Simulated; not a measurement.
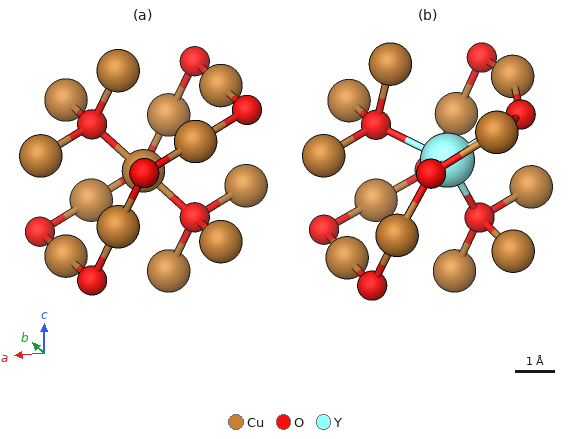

Left: perfect Cu2O. Right: the same region with one point defect, after relaxing the atoms in a supercell of 48 sites. A ball-and-stick model of the atoms within 3.8 Å of one point, seen from a free direction.

Level of theory: DFT, PBEsol, PAW, plane waves. (plane-wave cutoff 420 eV; k-point mesh 1 × 1 × 1; mesh shifted by (0.25, 0.25, 0.25); no spin polarisation) Fermi-Dirac smearing of 0.01 eV. A uniform background neutralises the charged cell. The axes drawn are those of the host's conventional cell.

**What kind of defect was made?**

A copper atom is replaced by yttrium.

The charge state of the cell is +2.

**How does the lattice respond?**

In the host the Cu atom has 2 O at 1.83 Å; the Y atom ends with 4 O at 2.15 to 2.30 Å. Of the host's atoms, a copper atom moves furthest from its site, by 0.94 Å. The Y atom itself moves 1.10 Å from where it was put.

Limits of the set-up: the periodic images lie only 8.4 Å apart, so the values are limited by the cell's size; the cell is charged, on a uniform background, and energies carry no finite-size correction.

Cost: the PBEsol relaxation behind this (48 atoms in its input) took 9 s (wall time) on one NVIDIA GB200 GPU, with 8 threads of Arm Neoverse V2. The machine was shared with other jobs. The program was a development build.
